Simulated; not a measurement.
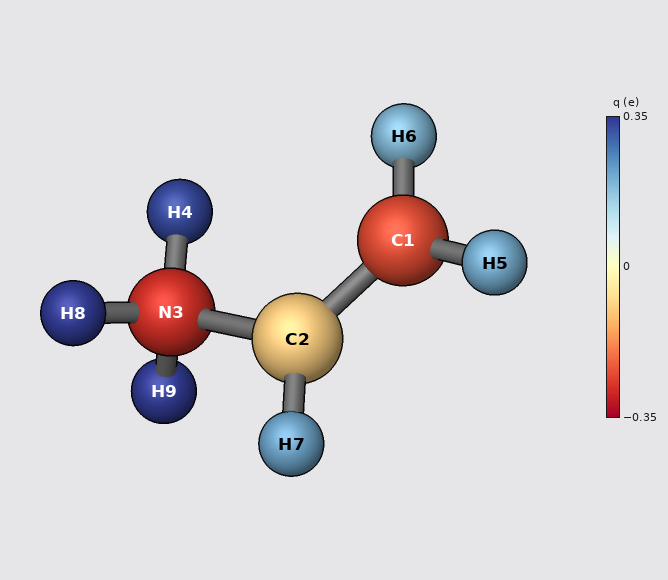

Atoms are coloured by their Mulliken charges. The species has charge +1 and is a spin singlet. The computed structure is the end point of a PBE0-D4/def2-TZVP optimisation. No frequency run is at hand to confirm it as a minimum. Properties computed with RKS PBE0-D4/def2-TZVP.

### Which atom carries the highest charge (most positive or least negative)?

H8, H9 (0.34 e).

### And the lowest?

N3 (−0.28 e).

List the Mulliken charges.

```tsv
atom	value (e)
C1	−0.24
C2	−0.09
N3	−0.28
H4	0.33
H5	0.20
H6	0.19
H7	0.21
H8	0.34
H9	0.34
```

Mulliken values depend strongly on the basis set and can even reverse the polarity of a bond.

The PBE0-D4/def2-TZVP run behind this (9 atoms in its input) took 13 s of wall time on 2 threads of Arm Neoverse V1. The host was shared, and the program was a development build.
